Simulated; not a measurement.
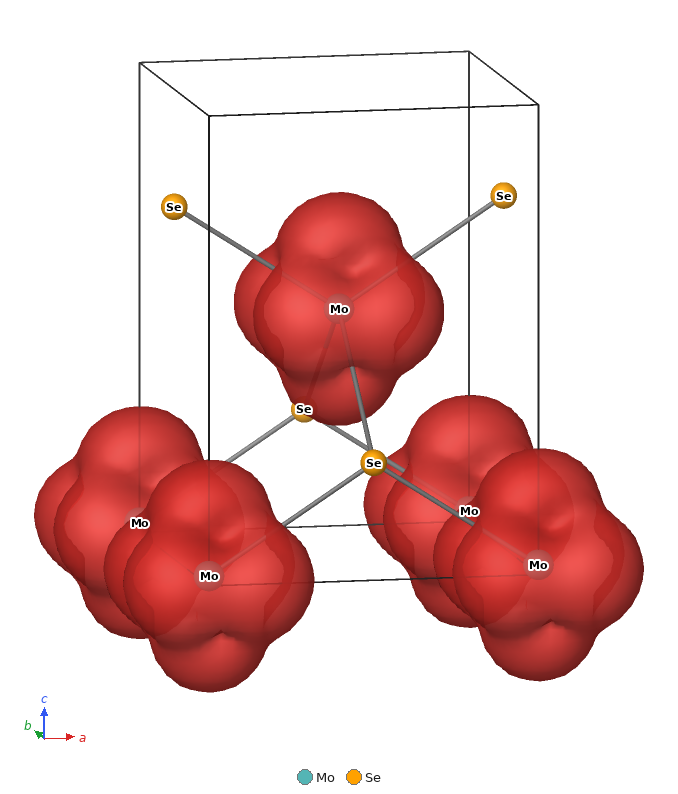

Figure 1: MoSe. Isosurface of the spin density (up minus down) at +0.04 e/Å³ (red), seen slightly off an axis. Sticks mark near contacts.

Space group Imm2; started from the zincblende prototype, which need not be the ambient phase; changed on purpose from its base cell (atom 1 (Mo) moved 0.12 A along x); not relaxed (largest force 1.3 eV/Å); spin-polarised.

Theory: DFT PBE, scalar-relativistic, plane waves, PAW.

The density is the valence pseudo-density of a PAW calculation; it isn't the true density close to the nuclei.

Q: Where is the spin, and how is it ordered?

A: The largest spin moments sit on Mo: +0.7 μB (×2) in one cell of 4 atoms: parallel main moments, as they must be, since the calculation's own cell holds one magnetic site. The cell of the calculation (2 atoms) carries 1.1 μB of net spin moment.

Cost: the PBE single point behind this (2 atoms in its input) took 22 s on 2 threads of Arm Neoverse V2, with a peak memory of 0.55 GiB. The host was shared, and the program was a development build.
